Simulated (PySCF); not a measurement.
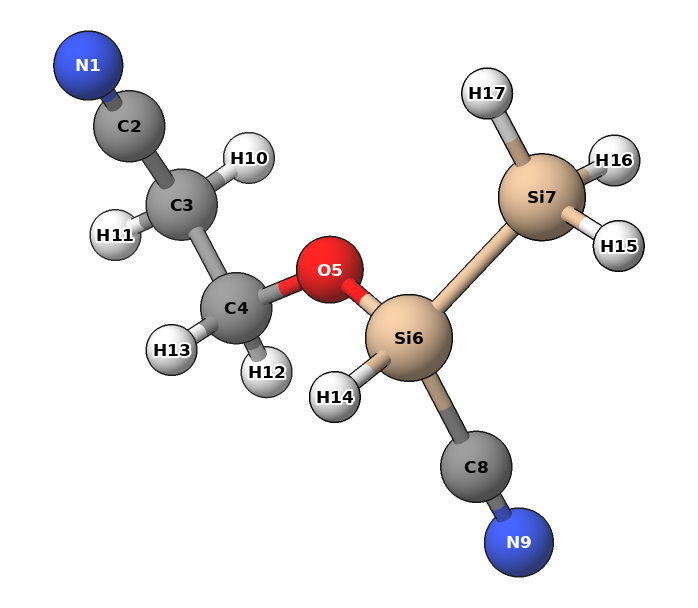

The geometry was computed by an optimisation with GFN2-xTB. No frequency run is at hand to confirm it as a minimum. Electric field gradients from the ground-state density, PBE0/pcSseg-1 (PySCF 2.14.0), non-relativistic apart from any core potentials.

Give the largest field-gradient component, the quadrupole coupling constant and the asymmetry for 14N at N1 (Q = 20.44 mb), 17O at O5 (Q = −25.6 mb), 14N at N9 (Q = 20.44 mb), 2H at H10 (Q = 2.86 mb), 2H at H11 (Q = 2.86 mb).

```tsv
atom	V_zz (a.u.)	e²qQ/h (MHz)	η
N1	−0.976	−4.69	0.04
O5	1.715	−10.32	0.35
N9	−1.167	−5.60	0.09
H10	0.295	0.198	0.04
H11	0.298	0.200	0.04
```

The geometry is semi-empirical. Around Si such bond lengths and angles can be off by a tenth of an ångström or more and by several degrees, and values that hang on the shape move with them.

Time and hardware: the PBE0/pcSseg-1 NMR shielding run behind this (17 atoms in its input) took 81 s of wall time on one thread of Arm Neoverse N1, with a peak memory of 0.93 GiB. The host was shared with other jobs.
